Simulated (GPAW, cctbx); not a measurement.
# Where the spherical-atom model fails for CrPbO₃

CrPbO₃, cubic, space group Pm3̄m (No. 221), a = 3.891 Å. X-ray intensities were simulated from a PBE density from GPAW (a 550 eV cutoff and 5 × 5 × 5 k-points), with known thermal motion and noise (60,000 counts for the strongest reflection, and 0.5 % on top), and then refined in cctbx with spherical atoms, as is usual. The goodness of fit tells how far the misfit exceeds the noise, for three ranges of the data; d is the spacing of the reflecting planes.

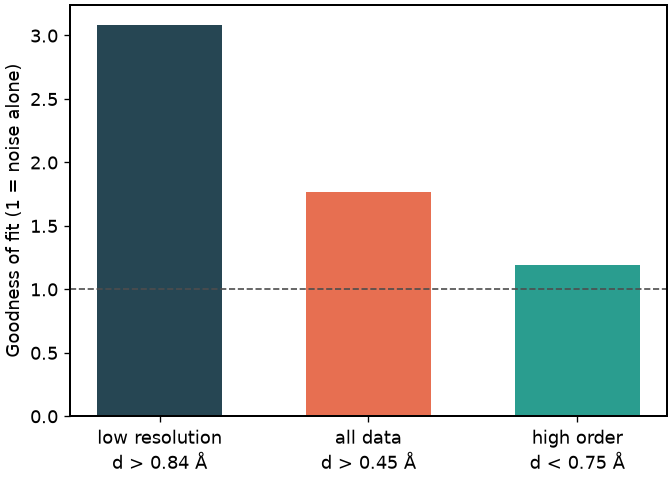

With the low-resolution data alone the goodness of fit is 3.1, with the high-order data 1.2. The shared and shifted outer electrons show at low angles; at high angles the cores do nearly all of the scattering, and they stay spherical. In all three fits the displacement parameters stay within 5 % or three standard uncertainties of the true ones.

Wall times of the underlying runs (CrPbO3), on shared hosts:

| program | run | level | atoms | k-mesh | cutoff | hardware | runs | wall time |
| --- | --- | --- | --- | --- | --- | --- | --- | --- |
| GPAW | SCF and density | PBE, spin-polarised | 5 | 5×5×5 | 550 eV | 4 MPI ranks of Intel Xeon Platinum 8488C (Sapphire Rapids) | 1 | 18 s |
| cctbx | simulated reflections | – | – | – | – | 1 thread of Intel Xeon Platinum 8488C (Sapphire Rapids) | 1 | 0.23 s |
| cctbx | refinement | – | – | – | – | 1 thread of Intel Xeon Platinum 8488C (Sapphire Rapids) | 3 | 0.3 to 0.32 s each |

Each time is that of one step. Some steps read the files of earlier runs, which need not all be listed here.
